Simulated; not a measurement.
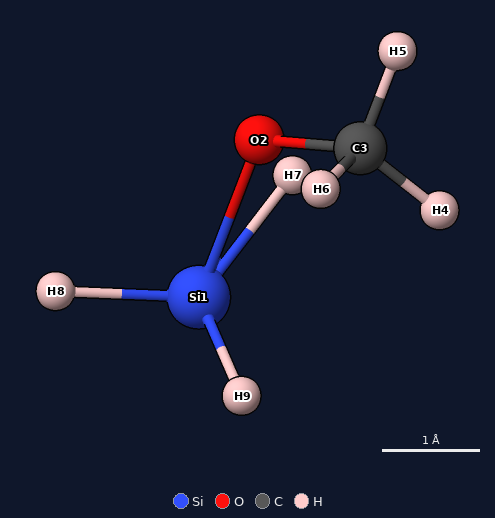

**Figure 1.** The structure as given in the input (ball-and-stick view, seen at a tilt; atoms are numbered from 1 in the order of the input).

## Run report: CH$_{6}$OSi, molecular dynamics (part 1 of 3)

CH$_{6}$OSi, computed with RKS B3LYP/6-31G*.

It belongs to a series of runs on one base structure; here: dynamics from the highest image of the converged band. Figures and captions count atoms from 1; the log counts them from 0 in places.

**Input**
```yaml
crystal:
  periodic: [false, false, false]
  atoms:
    - { symbol: Si, position_ang: [0.152426, 0.016122, -0.387004] }
    - { symbol: O, position_ang: [0.671465, 0.278015, 1.431969] }
    - { symbol: C, position_ang: [-0.042196, -0.454056, 2.43697] }
    - { symbol: H, position_ang: [-0.129772, -1.516776, 2.173842] }
    - { symbol: H, position_ang: [0.497941, -0.360204, 3.383099] }
    - { symbol: H, position_ang: [-1.048133, -0.03151, 2.537285] }
    - { symbol: H, position_ang: [1.352186, -0.452672, 0.631212] }
    - { symbol: H, position_ang: [-0.085112, 1.411077, -0.884151] }
    - { symbol: H, position_ang: [-1.238905, -0.533996, -0.244521] }
basis:
  gaussian: { orbitals: "6-31G*" }
hamiltonian:
  xc: b3lyp
md:
  timestep: 0.5
  n_steps: 200
  ensemble: nve
  temperature: 300.0
  initial_velocities: maxwell_boltzmann
  seed: 7717
```

Launched with:
```bash
dft run input.yaml --threads 1 --pin off --max-ram 2048MiB --backend cpu --events-out ev --progress --plain --runs-dir out
```

**Output**
```
Engine: dft, aarch64-unknown-linux-gnu
Functional definition: B3LYP
  parameter a0 = 0.2
  parameter ax = 0.72
  parameter ac = 0.81
  exchange = (1 - a0 - ax)*slater_x + ax*b88_x + a0*exact_x
  correlation = (1 - ac)*vwn_rpa_c + ac*lyp_c
683 factors; integrals over basis functions are off by at most 6.0e-4 eV
mean field evaluation 1: about -11052.9442 eV, gradient 4.3e1 eV
mean field evaluation 2: about -11039.3605 eV, gradient 9.1e1 eV
mean field evaluation 4: about -11056.6683 eV, gradient 4.5e0 eV
mean field evaluation 8: about -11056.7206 eV, gradient 4.4e-2 eV
mean field -11056.72059151 eV, -406.3269872235 hartree, gradient 7.3e-6 eV, S^2 0.000000; 0 other end points of the search recorded, 0 dependent functions left out
the calculation of the forces begins
reference -11056.72080089 eV, -406.3269949181 hartree; 17, 17 occupied and 44, 44 virtual orbitals, 683 factors
md step     0: t =     0.00 fs  T =   300.0 K  F+E_penalty+E_count = -11056.72059151 eV  E_kin = 0.271446 eV  conserved = -11056.44914551 eV  (25 SCF iters)
these checks for a lower state are left out or cut short: starts, cluster_reference, orbital_swaps, neighbouring_geometries, increment
683 factors; integrals over basis functions are off by at most 6.0e-4 eV
mean field evaluation 16: about -11056.6974 eV, gradient 9.7e-1 eV
mean field -11056.71259340 eV, -406.3266932984 hartree, gradient 2.6e-5 eV, S^2 0.000000; 0 other end points of the search recorded, 0 dependent functions left out
the calculation of the forces begins
reference -11056.71280269 eV, -406.3267009896 hartree; 17, 17 occupied and 44, 44 virtual orbitals, 683 factors
md step     1: t =     0.50 fs  T =   291.2 K  F+E_penalty+E_count = -11056.71259340 eV  E_kin = 0.263505 eV  conserved = -11056.44908864 eV  (28 SCF iters)
[... from here on the SCF iterations and repeated set-up lines of each step are left out, up to the last step ...]
md step     2: t =     1.00 fs  T =   267.1 K  F+E_penalty+E_count = -11056.69038967 eV  E_kin = 0.241706 eV  conserved = -11056.44868328 eV  (28 SCF iters)
md step     3: t =     1.50 fs  T =   235.1 K  F+E_penalty+E_count = -11056.66073181 eV  E_kin = 0.212702 eV  conserved = -11056.44802957 eV  (27 SCF iters)
md step     4: t =     2.00 fs  T =   206.2 K  F+E_penalty+E_count = -11056.63400621 eV  E_kin = 0.186612 eV  conserved = -11056.44739383 eV  (28 SCF iters)
md step     5: t =     2.50 fs  T =   191.2 K  F+E_penalty+E_count = -11056.62012026 eV  E_kin = 0.173037 eV  conserved = -11056.44708374 eV  (26 SCF iters)
md step     6: t =     3.00 fs  T =   195.3 K  F+E_penalty+E_count = -11056.62390758 eV  E_kin = 0.176672 eV  conserved = -11056.44723587 eV  (26 SCF iters)
md step     7: t =     3.50 fs  T =   216.0 K  F+E_penalty+E_count = -11056.64310823 eV  E_kin = 0.195397 eV  conserved = -11056.44771153 eV  (25 SCF iters)
md step     8: t =     4.00 fs  T =   245.6 K  F+E_penalty+E_count = -11056.67039348 eV  E_kin = 0.222181 eV  conserved = -11056.44821272 eV  (27 SCF iters)
md step     9: t =     4.50 fs  T =   275.5 K  F+E_penalty+E_count = -11056.69780493 eV  E_kin = 0.249312 eV  conserved = -11056.44849300 eV  (27 SCF iters)
md step    10: t =     5.00 fs  T =   300.7 K  F+E_penalty+E_count = -11056.72057716 eV  E_kin = 0.272108 eV  conserved = -11056.44846925 eV  (27 SCF iters)
md step    11: t =     5.50 fs  T =   321.0 K  F+E_penalty+E_count = -11056.73860505 eV  E_kin = 0.290410 eV  conserved = -11056.44819498 eV  (26 SCF iters)
md step    12: t =     6.00 fs  T =   340.4 K  F+E_penalty+E_count = -11056.75581676 eV  E_kin = 0.308039 eV  conserved = -11056.44777733 eV  (27 SCF iters)
md step    13: t =     6.50 fs  T =   366.1 K  F+E_penalty+E_count = -11056.77861419 eV  E_kin = 0.331297 eV  conserved = -11056.44731725 eV  (25 SCF iters)
md step    14: t =     7.00 fs  T =   406.0 K  F+E_penalty+E_count = -11056.81429241 eV  E_kin = 0.367401 eV  conserved = -11056.44689180 eV  (26 SCF iters)
md step    15: t =     7.50 fs  T =   467.7 K  F+E_penalty+E_count = -11056.86977367 eV  E_kin = 0.423215 eV  conserved = -11056.44655895 eV  (25 SCF iters)
md step    16: t =     8.00 fs  T =   557.3 K  F+E_penalty+E_count = -11056.95063884 eV  E_kin = 0.504276 eV  conserved = -11056.44636266 eV  (26 SCF iters)
md step    17: t =     8.50 fs  T =   678.7 K  F+E_penalty+E_count = -11057.06039220 eV  E_kin = 0.614059 eV  conserved = -11056.44633343 eV  (26 SCF iters)
md step    18: t =     9.00 fs  T =   832.8 K  F+E_penalty+E_count = -11057.19997254 eV  E_kin = 0.753489 eV  conserved = -11056.44648321 eV  (26 SCF iters)
md step    19: t =     9.50 fs  T =  1017.6 K  F+E_penalty+E_count = -11057.36758149 eV  E_kin = 0.920778 eV  conserved = -11056.44680317 eV  (26 SCF iters)
md step    20: t =    10.00 fs  T =  1228.5 K  F+E_penalty+E_count = -11057.55886754 eV  E_kin = 1.111602 eV  conserved = -11056.44726537 eV  (25 SCF iters)
md step    21: t =    10.50 fs  T =  1458.4 K  F+E_penalty+E_count = -11057.76743741 eV  E_kin = 1.319610 eV  conserved = -11056.44782743 eV  (29 SCF iters)
md step    22: t =    11.00 fs  T =  1698.9 K  F+E_penalty+E_count = -11057.98562607 eV  E_kin = 1.537195 eV  conserved = -11056.44843076 eV  (26 SCF iters)
md step    23: t =    11.50 fs  T =  1941.3 K  F+E_penalty+E_count = -11058.20550364 eV  E_kin = 1.756500 eV  conserved = -11056.44900411 eV  (25 SCF iters)
md step    24: t =    12.00 fs  T =  2177.8 K  F+E_penalty+E_count = -11058.42001578 eV  E_kin = 1.970537 eV  conserved = -11056.44947915 eV  (25 SCF iters)
md step    25: t =    12.50 fs  T =  2402.8 K  F+E_penalty+E_count = -11058.62394927 eV  E_kin = 2.174120 eV  conserved = -11056.44982922 eV  (24 SCF iters)
md step    26: t =    13.00 fs  T =  2612.7 K  F+E_penalty+E_count = -11058.81413811 eV  E_kin = 2.364028 eV  conserved = -11056.45011051 eV  (24 SCF iters)
md step    27: t =    13.50 fs  T =  2804.9 K  F+E_penalty+E_count = -11058.98837534 eV  E_kin = 2.537923 eV  conserved = -11056.45045260 eV  (25 SCF iters)
md step    28: t =    14.00 fs  T =  2975.6 K  F+E_penalty+E_count = -11059.14333557 eV  E_kin = 2.692386 eV  conserved = -11056.45094934 eV  (24 SCF iters)
md step    29: t =    14.50 fs  T =  3118.3 K  F+E_penalty+E_count = -11059.27303471 eV  E_kin = 2.821470 eV  conserved = -11056.45156489 eV  (24 SCF iters)
md step    30: t =    15.00 fs  T =  3224.0 K  F+E_penalty+E_count = -11059.36926732 eV  E_kin = 2.917134 eV  conserved = -11056.45213351 eV  (24 SCF iters)
md step    31: t =    15.50 fs  T =  3284.1 K  F+E_penalty+E_count = -11059.42401879 eV  E_kin = 2.971553 eV  conserved = -11056.45246537 eV  (25 SCF iters)
md step    32: t =    16.00 fs  T =  3293.4 K  F+E_penalty+E_count = -11059.43235739 eV  E_kin = 2.979903 eV  conserved = -11056.45245425 eV  (24 SCF iters)
md step    33: t =    16.50 fs  T =  3251.5 K  F+E_penalty+E_count = -11059.39417997 eV  E_kin = 2.942067 eV  conserved = -11056.45211333 eV  (25 SCF iters)
md step    34: t =    17.00 fs  T =  3163.8 K  F+E_penalty+E_count = -11059.31423789 eV  E_kin = 2.862707 eV  conserved = -11056.45153043 eV  (24 SCF iters)
md step    35: t =    17.50 fs  T =  3039.4 K  F+E_penalty+E_count = -11059.20095558 eV  E_kin = 2.750135 eV  conserved = -11056.45082054 eV  (24 SCF iters)
md step    36: t =    18.00 fs  T =  2889.7 K  F+E_penalty+E_count = -11059.06475002 eV  E_kin = 2.614656 eV  conserved = -11056.45009429 eV  (24 SCF iters)
md step    37: t =    18.50 fs  T =  2726.4 K  F+E_penalty+E_count = -11058.91632132 eV  E_kin = 2.466870 eV  conserved = -11056.44945135 eV  (23 SCF iters)
md step    38: t =    19.00 fs  T =  2559.8 K  F+E_penalty+E_count = -11058.76508805 eV  E_kin = 2.316113 eV  conserved = -11056.44897482 eV  (23 SCF iters)
md step    39: t =    19.50 fs  T =  2397.4 K  F+E_penalty+E_count = -11058.61788921 eV  E_kin = 2.169173 eV  conserved = -11056.44871586 eV  (23 SCF iters)
md step    40: t =    20.00 fs  T =  2243.0 K  F+E_penalty+E_count = -11058.47818700 eV  E_kin = 2.029505 eV  conserved = -11056.44868173 eV  (24 SCF iters)
md step    41: t =    20.50 fs  T =  2096.7 K  F+E_penalty+E_count = -11058.34598526 eV  E_kin = 1.897156 eV  conserved = -11056.44882876 eV  (24 SCF iters)
md step    42: t =    21.00 fs  T =  1955.6 K  F+E_penalty+E_count = -11058.21854537 eV  E_kin = 1.769473 eV  conserved = -11056.44907191 eV  (24 SCF iters)
md step    43: t =    21.50 fs  T =  1815.2 K  F+E_penalty+E_count = -11058.09176514 eV  E_kin = 1.642466 eV  conserved = -11056.44929901 eV  (25 SCF iters)
md step    44: t =    22.00 fs  T =  1671.7 K  F+E_penalty+E_count = -11057.96197621 eV  E_kin = 1.512588 eV  conserved = -11056.44938858 eV  (25 SCF iters)
md step    45: t =    22.50 fs  T =  1523.7 K  F+E_penalty+E_count = -11057.82787059 eV  E_kin = 1.378639 eV  conserved = -11056.44923144 eV  (24 SCF iters)
md step    46: t =    23.00 fs  T =  1374.1 K  F+E_penalty+E_count = -11057.69213796 eV  E_kin = 1.243358 eV  conserved = -11056.44878022 eV  (24 SCF iters)
md step    47: t =    23.50 fs  T =  1231.1 K  F+E_penalty+E_count = -11057.56204811 eV  E_kin = 1.113935 eV  conserved = -11056.44811332 eV  (24 SCF iters)
md step    48: t =    24.00 fs  T =  1105.9 K  F+E_penalty+E_count = -11057.44808770 eV  E_kin = 1.000636 eV  conserved = -11056.44745169 eV  (25 SCF iters)
md step    49: t =    24.50 fs  T =  1009.5 K  F+E_penalty+E_count = -11057.36051540 eV  E_kin = 0.913452 eV  conserved = -11056.44706383 eV  (25 SCF iters)
md step    50: t =    25.00 fs  T =   948.5 K  F+E_penalty+E_count = -11057.30532669 eV  E_kin = 0.858238 eV  conserved = -11056.44708868 eV  (24 SCF iters)
md step    51: t =    25.50 fs  T =   922.6 K  F+E_penalty+E_count = -11057.28219361 eV  E_kin = 0.834760 eV  conserved = -11056.44743319 eV  (24 SCF iters)
md step    52: t =    26.00 fs  T =   926.1 K  F+E_penalty+E_count = -11057.28582831 eV  E_kin = 0.837975 eV  conserved = -11056.44785319 eV  (24 SCF iters)
md step    53: t =    26.50 fs  T =   952.1 K  F+E_penalty+E_count = -11057.30961886 eV  E_kin = 0.861481 eV  conserved = -11056.44813750 eV  (24 SCF iters)
md step    54: t =    27.00 fs  T =   995.4 K  F+E_penalty+E_count = -11057.34890573 eV  E_kin = 0.900683 eV  conserved = -11056.44822318 eV  (24 SCF iters)
md step    55: t =    27.50 fs  T =  1054.3 K  F+E_penalty+E_count = -11057.40212506 eV  E_kin = 0.953935 eV  conserved = -11056.44818961 eV  (24 SCF iters)
md step    56: t =    28.00 fs  T =  1129.1 K  F+E_penalty+E_count = -11057.46980178 eV  E_kin = 1.021614 eV  conserved = -11056.44818738 eV  (24 SCF iters)
md step    57: t =    28.50 fs  T =  1220.2 K  F+E_penalty+E_count = -11057.55239166 eV  E_kin = 1.104021 eV  conserved = -11056.44837043 eV  (24 SCF iters)
md step    58: t =    29.00 fs  T =  1325.3 K  F+E_penalty+E_count = -11057.64799800 eV  E_kin = 1.199143 eV  conserved = -11056.44885482 eV  (24 SCF iters)
md step    59: t =    29.50 fs  T =  1437.8 K  F+E_penalty+E_count = -11057.75066422 eV  E_kin = 1.300981 eV  conserved = -11056.44968285 eV  (25 SCF iters)
md step    60: t =    30.00 fs  T =  1546.2 K  F+E_penalty+E_count = -11057.84982113 eV  E_kin = 1.399045 eV  conserved = -11056.45077573 eV  (24 SCF iters)
md step    61: t =    30.50 fs  T =  1635.3 K  F+E_penalty+E_count = -11057.93158110 eV  E_kin = 1.479695 eV  conserved = -11056.45188619 eV  (24 SCF iters)
md step    62: t =    31.00 fs  T =  1690.9 K  F+E_penalty+E_count = -11057.98251283 eV  E_kin = 1.529919 eV  conserved = -11056.45259365 eV  (24 SCF iters)
md step    63: t =    31.50 fs  T =  1705.7 K  F+E_penalty+E_count = -11057.99576746 eV  E_kin = 1.543336 eV  conserved = -11056.45243109 eV  (23 SCF iters)
md step    64: t =    32.00 fs  T =  1686.8 K  F+E_penalty+E_count = -11057.97746277 eV  E_kin = 1.526259 eV  conserved = -11056.45120408 eV  (23 SCF iters)
md step    65: t =    32.50 fs  T =  1657.1 K  F+E_penalty+E_count = -11057.94869980 eV  E_kin = 1.499353 eV  conserved = -11056.44934699 eV  (24 SCF iters)
md step    66: t =    33.00 fs  T =  1647.4 K  F+E_penalty+E_count = -11057.93850715 eV  E_kin = 1.490610 eV  conserved = -11056.44789709 eV  (24 SCF iters)
md step    67: t =    33.50 fs  T =  1681.0 K  F+E_penalty+E_count = -11057.96876284 eV  E_kin = 1.520971 eV  conserved = -11056.44779185 eV  (24 SCF iters)
md step    68: t =    34.00 fs  T =  1759.5 K  F+E_penalty+E_count = -11058.04108547 eV  E_kin = 1.592030 eV  conserved = -11056.44905532 eV  (24 SCF iters)
md step    69: t =    34.50 fs  T =  1863.1 K  F+E_penalty+E_count = -11058.13661608 eV  E_kin = 1.685792 eV  conserved = -11056.45082410 eV  (24 SCF iters)
md step    70: t =    35.00 fs  T =  1962.8 K  F+E_penalty+E_count = -11058.22816518 eV  E_kin = 1.775990 eV  conserved = -11056.45217552 eV  (24 SCF iters)
md step    71: t =    35.50 fs  T =  2034.4 K  F+E_penalty+E_count = -11058.29354472 eV  E_kin = 1.840796 eV  conserved = -11056.45274920 eV  (25 SCF iters)
md step    72: t =    36.00 fs  T =  2065.3 K  F+E_penalty+E_count = -11058.32136697 eV  E_kin = 1.868693 eV  conserved = -11056.45267428 eV  (24 SCF iters)
md step    73: t =    36.50 fs  T =  2053.1 K  F+E_penalty+E_count = -11058.30985084 eV  E_kin = 1.857644 eV  conserved = -11056.45220721 eV  (24 SCF iters)
md step    74: t =    37.00 fs  T =  2002.5 K  F+E_penalty+E_count = -11058.26343509 eV  E_kin = 1.811896 eV  conserved = -11056.45153868 eV  (25 SCF iters)
md step    75: t =    37.50 fs  T =  1922.2 K  F+E_penalty+E_count = -11058.19008154 eV  E_kin = 1.739289 eV  conserved = -11056.45079250 eV  (25 SCF iters)
md step    76: t =    38.00 fs  T =  1822.9 K  F+E_penalty+E_count = -11058.09947955 eV  E_kin = 1.649418 eV  conserved = -11056.45006146 eV  (25 SCF iters)
md step    77: t =    38.50 fs  T =  1715.5 K  F+E_penalty+E_count = -11058.00163230 eV  E_kin = 1.552206 eV  conserved = -11056.44942630 eV  (25 SCF iters)
md step    78: t =    39.00 fs  T =  1609.9 K  F+E_penalty+E_count = -11057.90562273 eV  E_kin = 1.456682 eV  conserved = -11056.44894099 eV  (24 SCF iters)
md step    79: t =    39.50 fs  T =  1514.2 K  F+E_penalty+E_count = -11057.81871543 eV  E_kin = 1.370087 eV  conserved = -11056.44862813 eV  (24 SCF iters)
md step    80: t =    40.00 fs  T =  1433.9 K  F+E_penalty+E_count = -11057.74593036 eV  E_kin = 1.297457 eV  conserved = -11056.44847325 eV  (25 SCF iters)
md step    81: t =    40.50 fs  T =  1372.4 K  F+E_penalty+E_count = -11057.69017684 eV  E_kin = 1.241754 eV  conserved = -11056.44842240 eV  (24 SCF iters)
md step    82: t =    41.00 fs  T =  1331.3 K  F+E_penalty+E_count = -11057.65298807 eV  E_kin = 1.204602 eV  conserved = -11056.44838609 eV  (24 SCF iters)
md step    83: t =    41.50 fs  T =  1312.4 K  F+E_penalty+E_count = -11057.63578069 eV  E_kin = 1.187518 eV  conserved = -11056.44826269 eV  (25 SCF iters)
md step    84: t =    42.00 fs  T =  1318.8 K  F+E_penalty+E_count = -11057.64126001 eV  E_kin = 1.193271 eV  conserved = -11056.44798920 eV  (24 SCF iters)
md step    85: t =    42.50 fs  T =  1355.6 K  F+E_penalty+E_count = -11057.67421485 eV  E_kin = 1.226613 eV  conserved = -11056.44760185 eV  (24 SCF iters)
md step    86: t =    43.00 fs  T =  1429.7 K  F+E_penalty+E_count = -11057.74087282 eV  E_kin = 1.293617 eV  conserved = -11056.44725559 eV  (24 SCF iters)
md step    87: t =    43.50 fs  T =  1546.6 K  F+E_penalty+E_count = -11057.84659889 eV  E_kin = 1.399436 eV  conserved = -11056.44716265 eV  (24 SCF iters)
md step    88: t =    44.00 fs  T =  1707.9 K  F+E_penalty+E_count = -11057.99285389 eV  E_kin = 1.545382 eV  conserved = -11056.44747173 eV  (24 SCF iters)
md step    89: t =    44.50 fs  T =  1908.6 K  F+E_penalty+E_count = -11058.17513340 eV  E_kin = 1.726960 eV  conserved = -11056.44817326 eV  (24 SCF iters)
```

The B3LYP/6-31G* dynamics run behind this (9 atoms in its input) took 7.2 min on one thread of Arm Neoverse V1, with a peak memory of 0.11 GiB. The host was shared with other jobs. The program was a development build.
